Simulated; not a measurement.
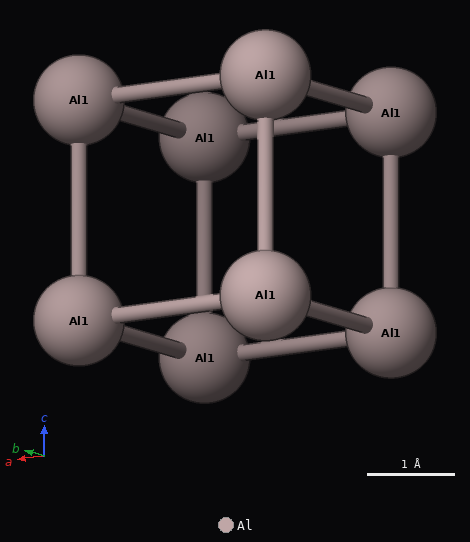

Fig. 1: The input geometry (ball-and-stick view of the cell of the calculation, seen at an oblique angle; atoms are numbered from 1 in the order of the input).

# Al: geometry relaxation

- system: Al (Pm-3m, 1 atom in the cell)
- method: DFT, PBE, PAW with the program's default frozen-core files, scalar-relativistic, no spin polarisation

The structure was built on a prototype by a generator; it need not be a known phase. It belongs to a series of runs on one base structure; here: cell relaxed at zero pressure. Figures and captions count atoms from 1; the log counts them from 0 in places.

Output:
```
Engine: dft, x86_64-unknown-linux-gnu
Pseudopotentials: kind: paw
Pseudopotential: Al, paw, valence charge 3, recommended cutoff 420 eV (normal), Al.paw
Functional definition: PBE
  parameter kappa = 0.804
  parameter beta = 0.06672455060314922
  exchange = pbe_x(kappa = kappa, mu = beta*pi^2/3)
  correlation = pbe_c(beta = beta)
Crystal: 1 atoms, lattice volume = 17.803 Å³
Basis set: ecut = 420 eV, 365 PW (Γ), exchange–correlation on 36×36×36 points (8 copies of the dense FFT grid, shifted against one another)
Bands: 6, of which v1, the nominal top of the filled ones, is band 2 counted from 1 (1 counted from 0)
Symmetry: 48 space group operations
Space group: Pm-3m (ITA 221), of the structure as read, at distance tolerance 2.6e-5 Å
k-points: 165 of 4096
Non-local potential: Al, projectors of the file, l = 0: 2, l = 1: 2, l = 2: 1
PAW form: soft (Blöchl's): semilocal exchange-correlation on the pseudo side does not see the compensation charge
PAW one-centre angular grid: Al, 110 points (default); XC on 64 Gauss nodes
Initial density: superposition of atomic densities (neutral atoms: chi_scale 0, normalization atom), corrected by the library's trained network
Initial wavefunctions: pseudopotential atomic-orbital guess
Functional: x = pbe(κ = 0.804, μ = 0.2195149727645171), c = pbe(β = 0.06672455060314922)
SCF iter   1: F=—  HF=-537.072510 eV  |F-HF|=—  |Δ(HF+E_count)|=         —  Δρ=1.71e-3  dr2=6.80e-4  ethr=1.77e-3  ⟨swp⟩=4.9  Hψ=8944  notcnv=0
preconditioner: auto → none  [metal: Δε(μ)=0.080 eV  Ē_g=12.820 eV  σ=0.080 eV  W_gap=0.24  n_scr=0 (ndim 8)  ℏωp=15.2 eV  f_vac=0.000  D(μ)=0.44/eV (n_scr^D=0)]
SCF iter   2: F=—  HF=-537.072437 eV  |F-HF|=—  |Δ(HF+E_count)|=   7.32e-5  Δρ=8.03e-4  dr2=1.44e-4  ethr=2.27e-5  ⟨swp⟩=1.0  Hψ=2313  notcnv=0
SCF iter   3: F=—  HF=-537.072433 eV  |F-HF|=—  |Δ(HF+E_count)|=   4.72e-6  Δρ=3.83e-5  dr2=1.97e-7  ethr=4.80e-6  ⟨swp⟩=1.9  Hψ=1298  notcnv=0
SCF iter   4: F=—  HF=-537.072468 eV  |F-HF|=—  |Δ(HF+E_count)|=   3.57e-5  Δρ=1.22e-5  dr2=3.26e-8  ethr=6.58e-9  ⟨swp⟩=2.0  Hψ=1308  notcnv=0
iter 5 did not close the SCF: its close was put off for the readings that it lacked (scf_convergence_deferred on its scf_iter line)
SCF iter   5: F=-537.072468 eV  HF=-537.072468 eV  |F-HF|=5.05e-11  |Δ(HF+E_count)|=   1.02e-9  Δρ=2.12e-6  dr2=9.66e-10  ethr=1.09e-9  ⟨swp⟩=1.4  Hψ=1145  notcnv=0
SCF iter   6: F=-537.072468 eV  HF=-537.072468 eV  |F-HF|=1.36e-12  |Δ(HF+E_count)|=  2.47e-11  Δρ=1.69e-7  dr2=6.36e-12  ethr=3.22e-11  ⟨swp⟩=1.5  Hψ=2723  notcnv=0
SCF 1 converged in 6 iterations: F = -537.072468 eV  dr2 = 6.36e-12
  greatest PAW one-centre occupation: 0.487 electrons in one spin orbital (limit 2), on the Al atom at site 0 (counted from 0), in its partial waves of l = 0
relax step   1: F+E_penalty+E_count = -537.07246829 eV  Δ(F+E_penalty+E_count) = +0.000e0 eV  max|allowed force component| = 0.000e0 eV/Å  Δτ_max = 0.0000 Å  P = +9.284 GPa  Ω = 17.803 Å³  (6 SCF iters, dr2 threshold 1.00e-7 eV, accepted)
Crystal: 1 atoms, lattice volume = 19.676 Å³
Basis set: ecut = 420 eV, 389 PW (Γ), exchange–correlation on 36×36×36 points (8 copies of the dense FFT grid, shifted against one another)
Initial density: handed on by an earlier stage of this run
Initial wavefunctions: those handed on with the density
iter 1 solved again at ethr=1.66e-5 eV; its pass at ethr=3.10e-3 eV (dr2=4.98e-4 eV) is discarded
SCF iter   1: F=—  HF=-537.131747 eV  |F-HF|=—  |Δ(HF+E_count)|=         —  Δρ=1.71e-3  dr2=5.03e-4  ethr=1.66e-5  ⟨swp⟩=1.0  Hψ=10413  notcnv=0
preconditioner: auto → none  [metal: Δε(μ)=0.092 eV  Ē_g=12.088 eV  σ=0.080 eV  W_gap=0.28  n_scr=0 (ndim 8)  ℏωp=14.5 eV  f_vac=0.000  D(μ)=0.47/eV (n_scr^D=0)]
SCF iter   2: F=—  HF=-537.131043 eV  |F-HF|=—  |Δ(HF+E_count)|=   7.05e-4  Δρ=8.74e-4  dr2=1.28e-4  ethr=1.66e-5  ⟨swp⟩=1.0  Hψ=992  notcnv=0
SCF iter   3: F=—  HF=-537.130834 eV  |F-HF|=—  |Δ(HF+E_count)|=   2.09e-4  Δρ=2.31e-5  dr2=9.45e-8  ethr=4.27e-6  ⟨swp⟩=1.8  Hψ=1185  notcnv=0
SCF iter   4: F=—  HF=-537.130766 eV  |F-HF|=—  |Δ(HF+E_count)|=   6.78e-5  Δρ=5.59e-6  dr2=5.64e-9  ethr=3.15e-9  ⟨swp⟩=3.8  Hψ=2241  notcnv=0
SCF iter   5: F=-537.130766 eV  HF=-537.130766 eV  |F-HF|=2.40e-11  |Δ(HF+E_count)|=   1.52e-9  Δρ=9.00e-7  dr2=1.90e-10  ethr=1.88e-10  ⟨swp⟩=1.9  Hψ=2719  notcnv=0
SCF 2 converged in 5 iterations: F = -537.130766 eV  dr2 = 1.90e-10
  greatest PAW one-centre occupation: 0.482 electrons in one spin orbital (limit 2), on the Al atom at site 0 (counted from 0), in its partial waves of l = 0
relax step   2: F+E_penalty+E_count = -537.13076584 eV  Δ(F+E_penalty+E_count) = -5.830e-2 eV  max|allowed force component| = 0.000e0 eV/Å  Δτ_max = 0.0000 Å  P = +1.428 GPa  Ω = 19.676 Å³  energy of the carried Pulay correction = -4.997e-4 eV  (5 SCF iters, dr2 threshold 1.00e-7 eV, accepted)
Crystal: 1 atoms, lattice volume = 20.060 Å³
iter 1 solved again at ethr=4.28e-7 eV; its pass at ethr=3.10e-3 eV (dr2=1.28e-5 eV) is discarded
SCF iter   1: F=—  HF=-537.132761 eV  |F-HF|=—  |Δ(HF+E_count)|=         —  Δρ=2.99e-4  dr2=1.60e-5  ethr=4.28e-7  ⟨swp⟩=2.0  Hψ=9985  notcnv=0
preconditioner: auto → none  [metal: Δε(μ)=0.087 eV  Ē_g=11.949 eV  σ=0.080 eV  W_gap=0.26  n_scr=0 (ndim 8)  ℏωp=14.4 eV  f_vac=0.000  D(μ)=0.48/eV (n_scr^D=0)]
SCF iter   2: F=—  HF=-537.132652 eV  |F-HF|=—  |Δ(HF+E_count)|=   1.09e-4  Δρ=1.54e-4  dr2=4.06e-6  ethr=4.28e-7  ⟨swp⟩=1.4  Hψ=1079  notcnv=0
SCF iter   3: F=-537.132645 eV  HF=-537.132645 eV  |F-HF|=1.53e-9  |Δ(HF+E_count)|=   6.55e-6  Δρ=3.72e-6  dr2=1.95e-9  ethr=3.33e-9  ⟨swp⟩=2.8  Hψ=3105  notcnv=0
SCF 3 converged in 3 iterations: F = -537.132645 eV  dr2 = 1.95e-9
  greatest PAW one-centre occupation: 0.481 electrons in one spin orbital (limit 2), on the Al atom at site 0 (counted from 0), in its partial waves of l = 0
relax step   3: F+E_penalty+E_count = -537.13264540 eV  Δ(F+E_penalty+E_count) = -1.880e-3 eV  max|allowed force component| = 0.000e0 eV/Å  Δτ_max = 0.0000 Å  P = +0.242 GPa  Ω = 20.060 Å³  energy of the carried Pulay correction = -5.960e-4 eV  (3 SCF iters, dr2 threshold 1.00e-7 eV, accepted)
Crystal: 1 atoms, lattice volume = 20.145 Å³
iter 1 solved again at ethr=2.19e-8 eV; its pass at ethr=3.10e-3 eV (dr2=6.58e-7 eV) is discarded
SCF iter   1: F=—  HF=-537.132778 eV  |F-HF|=—  |Δ(HF+E_count)|=         —  Δρ=6.72e-5  dr2=8.15e-7  ethr=2.19e-8  ⟨swp⟩=2.0  Hψ=9681  notcnv=0
preconditioner: auto → none  [metal: Δε(μ)=0.072 eV  Ē_g=11.919 eV  σ=0.080 eV  W_gap=0.22  n_scr=0 (ndim 8)  ℏωp=14.3 eV  f_vac=0.000  D(μ)=0.48/eV (n_scr^D=0)]
SCF iter   2: F=—  HF=-537.132687 eV  |F-HF|=—  |Δ(HF+E_count)|=   9.12e-5  Δρ=3.47e-5  dr2=2.02e-7  ethr=2.19e-8  ⟨swp⟩=2.0  Hψ=1235  notcnv=0
SCF iter   3: F=-537.132687 eV  HF=-537.132687 eV  |F-HF|=2.47e-10  |Δ(HF+E_count)|=   2.79e-7  Δρ=1.90e-6  dr2=4.53e-10  ethr=3.33e-9  ⟨swp⟩=3.7  Hψ=2189  notcnv=0
SCF 4 converged in 3 iterations: F = -537.132687 eV  dr2 = 4.53e-10
relax step   4: F+E_penalty+E_count = -537.13268670 eV  Δ(F+E_penalty+E_count) = -4.129e-5 eV  max|allowed force component| = 0.000e0 eV/Å  Δτ_max = 0.0000 Å  P = -0.006 GPa  Ω = 20.145 Å³  energy of the carried Pulay correction = -6.171e-4 eV  (3 SCF iters, dr2 threshold 1.00e-7 eV, accepted)
Basis set: ecut = 420 eV, 389 PW (Γ), exchange–correlation on 40×40×40 points (8 copies of the dense FFT grid, shifted against one another)
Initial wavefunctions: pseudopotential atomic-orbital guess (no wavefunctions were taken with the density)
iter 1 solved again at ethr=2.39e-8 eV; its pass at ethr=3.10e-3 eV (dr2=7.17e-7 eV) is discarded
SCF iter   1: F=—  HF=-537.133904 eV  |F-HF|=—  |Δ(HF+E_count)|=         —  Δρ=1.02e-4  dr2=1.99e-7  ethr=2.39e-8  ⟨swp⟩=3.0  Hψ=11858  notcnv=0
preconditioner: auto → none  [metal: Δε(μ)=0.073 eV  Ē_g=11.918 eV  σ=0.080 eV  W_gap=0.22  n_scr=0 (ndim 8)  ℏωp=14.3 eV  f_vac=0.000  D(μ)=0.48/eV (n_scr^D=0)]
SCF iter   2: F=—  HF=-537.133935 eV  |F-HF|=—  |Δ(HF+E_count)|=   3.05e-5  Δρ=5.17e-5  dr2=5.01e-8  ethr=6.65e-9  ⟨swp⟩=2.0  Hψ=1235  notcnv=0
SCF iter   3: F=—  HF=-537.133936 eV  |F-HF|=—  |Δ(HF+E_count)|=   9.95e-7  Δρ=2.01e-6  dr2=6.19e-10  ethr=1.67e-9  ⟨swp⟩=2.0  Hψ=1243  notcnv=0
SCF iter   4: F=-537.133936 eV  HF=-537.133936 eV  |F-HF|=1.10e-11  |Δ(HF+E_count)|=  4.08e-10  Δρ=1.99e-7  dr2=2.10e-12  ethr=1.00e-12  ⟨swp⟩=2.9  Hψ=3235  notcnv=0
SCF 5 converged in 4 iterations: F = -537.133936 eV  dr2 = 2.10e-12
relax step   5: F+E_penalty+E_count = -537.13393586 eV  Δ(F+E_penalty+E_count) = -1.249e-3 eV  max|allowed force component| = 0.000e0 eV/Å  Δτ_max = 0.0000 Å  P = +0.088 GPa  Ω = 20.145 Å³  stress off target by 8.79e-2 GPa  SCF on the basis re-selected at this cell (its energy is not comparable with the rows above)  (4 SCF iters)
basis re-selected at this cell: Δ(F+E_penalty+E_count) = -1.249e-3 eV, ΔP = +0.094 GPa vs the last step (what re-selecting the basis moved, of the pressure what is left beyond the Pulay correction that the steps carried, after the strain that the cell walked since its last selection, with what the two solves' SCF thresholds leave and, on support functions, any second-order correction that the steps lacked; it is no measure of the basis error at this ecutwfc). The dense FFT grid was sized anew with the basis: this SCF ran on 20×20×20 points, the steps before it on 18×18×18, so part of this shift can come from that change (see relax.cell in the input reference). This SCF's stress stands 8.79e-2 GPa from its target on what of the cell is left free (relax.cell.stress_tol is 5.00e-2 GPa) and its largest allowed force component is 0.00e0 eV/Å (relax.f_tol is 5.00e-3 eV/Å): not within both, so this SCF does not close the relaxation
Crystal: 1 atoms, lattice volume = 20.175 Å³
iter 1 solved again at ethr=2.43e-9 eV; its pass at ethr=3.10e-3 eV (dr2=7.30e-8 eV) is discarded
SCF iter   1: F=—  HF=-537.133906 eV  |F-HF|=—  |Δ(HF+E_count)|=         —  Δρ=2.29e-5  dr2=8.96e-8  ethr=2.43e-9  ⟨swp⟩=2.0  Hψ=9661  notcnv=0
preconditioner: auto → none  [metal: Δε(μ)=0.067 eV  Ē_g=11.907 eV  σ=0.080 eV  W_gap=0.20  n_scr=0 (ndim 8)  ℏωp=14.3 eV  f_vac=0.000  D(μ)=0.48/eV (n_scr^D=0)]
SCF iter   2: F=—  HF=-537.133935 eV  |F-HF|=—  |Δ(HF+E_count)|=   2.84e-5  Δρ=1.18e-5  dr2=2.52e-8  ethr=2.43e-9  ⟨swp⟩=2.0  Hψ=1238  notcnv=0
SCF iter   3: F=-537.133935 eV  HF=-537.133935 eV  |F-HF|=4.37e-11  |Δ(HF+E_count)|=   3.89e-8  Δρ=1.31e-6  dr2=3.40e-10  ethr=6.45e-10  ⟨swp⟩=3.6  Hψ=2169  notcnv=0
SCF 6 converged in 3 iterations: F = -537.133935 eV  dr2 = 3.40e-10
relax step   6: F+E_penalty+E_count = -537.13393459 eV  Δ(F+E_penalty+E_count) = +1.269e-6 eV  max|allowed force component| = 0.000e0 eV/Å  Δτ_max = 0.0000 Å  P = +0.002 GPa  Ω = 20.175 Å³  energy of the carried Pulay correction = -9.776e-6 eV  (3 SCF iters, dr2 threshold 1.93e-8 eV, accepted)
iter 1 solved again at ethr=1.31e-8 eV; its pass at ethr=3.10e-3 eV (dr2=3.92e-7 eV) is discarded
SCF iter   1: F=—  HF=-537.133915 eV  |F-HF|=—  |Δ(HF+E_count)|=         —  Δρ=3.68e-6  dr2=1.94e-9  ethr=1.31e-8  ⟨swp⟩=3.2  Hψ=11953  notcnv=0
SCF iter   2: F=—  HF=-537.133943 eV  |F-HF|=—  |Δ(HF+E_count)|=   2.85e-5  Δρ=6.99e-7  dr2=3.80e-11  ethr=6.46e-11  ⟨swp⟩=2.1  Hψ=1296  notcnv=0
SCF iter   3: F=—  HF=-537.133943 eV  |F-HF|=—  |Δ(HF+E_count)|=  6.25e-11  Δρ=3.96e-7  dr2=1.03e-11  ethr=1.00e-12  ⟨swp⟩=4.4  Hψ=2352  notcnv=0
SCF iter   4: F=-537.133943 eV  HF=-537.133943 eV  |F-HF|=0.00e0  |Δ(HF+E_count)|=  3.54e-11  Δρ=2.58e-8  dr2=1.70e-13  ethr=1.00e-12  ⟨swp⟩=4.5  Hψ=2419  notcnv=0
SCF 7 converged in 4 iterations: F = -537.133943 eV  dr2 = 1.70e-13
relax step   7: F+E_penalty+E_count = -537.13394325 eV  Δ(F+E_penalty+E_count) = -8.663e-6 eV  max|allowed force component| = 0.000e0 eV/Å  Δτ_max = 0.0000 Å  P = +0.002 GPa  Ω = 20.175 Å³  stress off target by 2.21e-3 GPa  SCF on the basis re-selected at this cell (its energy is not comparable with the rows above)  (4 SCF iters)
```

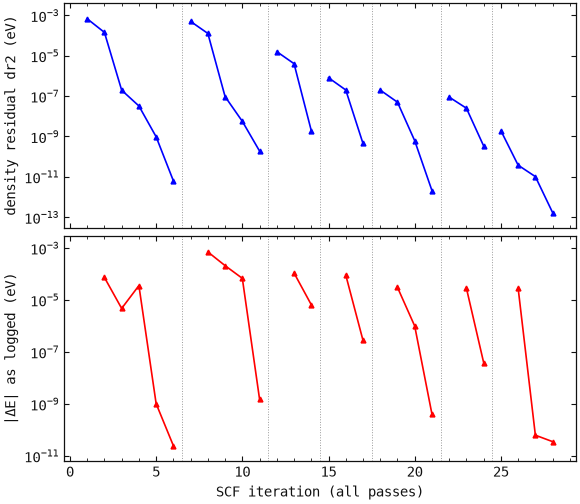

Fig. 2: Convergence of the self-consistent field: density residual dr2 and size of the energy change against the SCF iteration. The dotted lines part the SCF passes of the relaxation: geometry steps, rejected trials and re-solves on a re-selected basis. The 7 passes take 3 to 6 iterations each, 28 in all.

```
basis re-selected at this cell: Δ(F+E_penalty+E_count) = -8.663e-6 eV, ΔP = +0.000 GPa vs the last step (what re-selecting the basis moved, of the pressure what is left beyond the Pulay correction that the steps carried, after the strain that the cell walked since its last selection, with what the two solves' SCF thresholds leave and, on support functions, any second-order correction that the steps lacked; it is no measure of the basis error at this ecutwfc). This SCF's stress stands 2.21e-3 GPa from its target on what of the cell is left free (relax.cell.stress_tol is 5.00e-2 GPa) and its largest allowed force component is 0.00e0 eV/Å (relax.f_tol is 5.00e-3 eV/Å): within both
SCF converged after 4 iterations
Free energy (F): -537.133943 eV
Harris-Foulkes:  -537.133943 eV  (|F-HF|=0.00e0)
Internal energy: -537.123328 eV  (E = F + TS)
E sigma→0 (E₀):  -537.128636 eV
Entropy (-TS):   -0.010615 eV (-10.615 meV/atom)
Fermi energy:    5.584063 eV
--- Per-component energies (eV) ---
  E_band       = 5.636097
  E_kinetic    = 20.874969
  E_local      = 4.325823  (includes V_loc(G=0)·N_el)
  E_nonlocal   = 10.885794
  E_hartree    = 0.434713
  E_xc         = -38.735624
  E_vxc        = -27.613331  (∫ρ·V_xc dr)
  E_paw        = -467.374044  (= ΣΔE_a)
  E_vpaw       = -3.706582  (= ΣTr[D̂ρ^β])
  E_aug_tail   = -0.000002  (compensation charges beyond the density's cutoff)
  E_ewald      = -67.534957
  E_smearing   = -0.010615  (= −TS)
  E_closure    = 0.000000  (closes the sum)
  Σ components = -537.133943   (vs F -537.133943, Δ=0.00e0)
--- Forces (eV/Å), atoms counted from 1 ---
  atom   1  Al     0.00000000     0.00000000    -0.00000000
  max |Σ_I F_I| component: 5.14e-34 eV/Å
--- Stress (GPa, compression-positive) ---
        0.002210      -0.000000      -0.000000
       -0.000000       0.002210       0.000000
       -0.000000       0.000000       0.002210
  P = ⅓ Tr σ = 0.0022 GPa (0.022 kbar)
--- Relaxed structure (5 steps of the walk, 5 accepted, 2 SCFs on fresh bases) ---
  F+E_penalty+E_count = -537.13394325 eV   max|allowed force component| = 0.000e0 eV/Å   (the final SCF, on the basis selected at the relaxed cell)
  cell:  # Å, volume = 20.1754 Å³
    - [2.7223286696251443, 1.6209910365259234e-33, 1.552781017662209e-33]
    - [1.6209910365259234e-33, 2.7223286696251443, 0.0]
    - [1.552781017662209e-33, 0.0, 2.7223286696251443]
  atoms:
    - { symbol: Al, position: [0.0, 0.0, 0.0] }
```

Trajectory as extended XYZ (Å, eV, eV/Å), 7 frames, from step=1 to step=7:
```
1
Lattice="2.6111 0.0000 0.0000 0.0000 2.6111 0.0000 0.0000 0.0000 2.6111" Properties=species:S:1:pos:R:3:forces:R:3 step=1 energy=-537.07247 pressure_GPa=9.28
Al    0.0000    0.0000    0.0000    0.0000   0.0000   0.0000
1
Lattice="2.6997 0.0000 0.0000 0.0000 2.6997 0.0000 0.0000 0.0000 2.6997" Properties=species:S:1:pos:R:3:forces:R:3 step=2 energy=-537.13077 pressure_GPa=1.43
Al    0.0000    0.0000    0.0000    0.0000   0.0000   0.0000
1
Lattice="2.7171 0.0000 0.0000 0.0000 2.7171 0.0000 0.0000 0.0000 2.7171" Properties=species:S:1:pos:R:3:forces:R:3 step=3 energy=-537.13265 pressure_GPa=0.24
Al    0.0000    0.0000    0.0000    0.0000   0.0000   0.0000
1
Lattice="2.7210 0.0000 0.0000 0.0000 2.7210 0.0000 0.0000 0.0000 2.7210" Properties=species:S:1:pos:R:3:forces:R:3 step=4 energy=-537.13269 pressure_GPa=-0.01
Al    0.0000    0.0000    0.0000    0.0000   0.0000   0.0000
1
Lattice="2.7210 0.0000 0.0000 0.0000 2.7210 0.0000 0.0000 0.0000 2.7210" Properties=species:S:1:pos:R:3:forces:R:3 step=5 energy=-537.13394 pressure_GPa=0.09
Al    0.0000    0.0000    0.0000    0.0000   0.0000   0.0000
1
Lattice="2.7223 0.0000 0.0000 0.0000 2.7223 0.0000 0.0000 0.0000 2.7223" Properties=species:S:1:pos:R:3:forces:R:3 step=6 energy=-537.13393 pressure_GPa=0.00
Al    0.0000    0.0000    0.0000    0.0000   0.0000   0.0000
1
Lattice="2.7223 0.0000 0.0000 0.0000 2.7223 0.0000 0.0000 0.0000 2.7223" Properties=species:S:1:pos:R:3:forces:R:3 step=7 energy=-537.13394 pressure_GPa=0.00
Al    0.0000    0.0000    0.0000    0.0000   0.0000   0.0000
```

This output came from the following input.

The input:
```yaml
crystal:
  lattice:
    - [2.6111317591, 0.0, 0.0]
    - [0.0, 2.6111317591, 0.0]
    - [0.0, 0.0, 2.6111317591]
  atoms:
    - { symbol: Al, position: [0.0, 0.0, 0.0] }
kpoints:
  mp_grid: { grid: [16, 16, 16] }
scf:
  occupations: { method: fermi_dirac, width: 0.08 }
hamiltonian:
  xc: pbe
  pseudopotentials: { kind: paw }
output:
  forces: true
  stress: true
relax:
  f_tol: 0.005
  max_steps: 40
  cell: {}
```

Launch command:
```bash
dft run input.yaml --threads 1 --pin off --max-ram 2048MiB --backend cpu --events-out ev --progress --plain --runs-dir out
```

Results in brief:

```tsv
quantity	value
outcome	converged
space group (tolerance 0.01 Å)	Pm-3m (221)
electrons treated	3
free energy	−537.1339 eV
Fermi energy	5.584 eV
pressure	0.00 GPa
final volume	20.18 Å³
largest force (length of the vector) at the end	under 0.001 eV/Å
final cell	a = 2.722 Å, b = 2.722 Å, c = 2.722 Å, α = 90.00°, β = 90.00°, γ = 90.00°
hardware	1 thread of Intel Xeon @ 2.90GHz (Ice Lake), 64 GiB of memory available, shared host
wall time	8.2 s
peak memory	0.33 GiB
```
